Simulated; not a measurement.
System: the Lr²⁺ ion, configuration [Rn] 5f14 7s1 (high spin). Level of theory: scalar-relativistic Kohn-Sham, PBE, spin-polarised, spherical densities, finite nucleus. Computed with the in-house radial solver.

```
Z 103
configuration [Rn] 5f14 7s1
relativity scalar-relativistic
functional pbe,pbe
spin polarised
nucleus finite rms 5.9465 fm
c 137.035999084
```

Wanted: the electron density ρ(r) on a logarithmic scale.

The density falls from 5.8×10⁶ electrons/bohr³ at the inner end (r = 0.00049 bohr) to 0.001 at r = 4.01 bohr, a common measure of the size of an atom or ion. The highest occupied orbital, 7s up (⟨r⟩ = 2.98 bohr, −18.6 eV), is also the most diffuse and sets the fall-off far out: over the last part drawn ln ρ falls by 2.0 per bohr, against 2√(−2ε) = 2.3 for the pure exponential. The steps in the slope mark the shells; the radial density has its minima at 0.014, 0.063, 0.18 and 0.49 bohr.

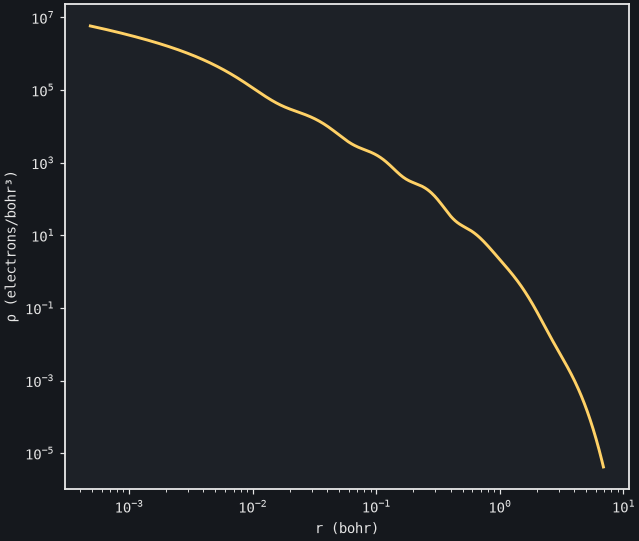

The run behind this took 0.48 s (wall time) on one thread (processor not recorded).
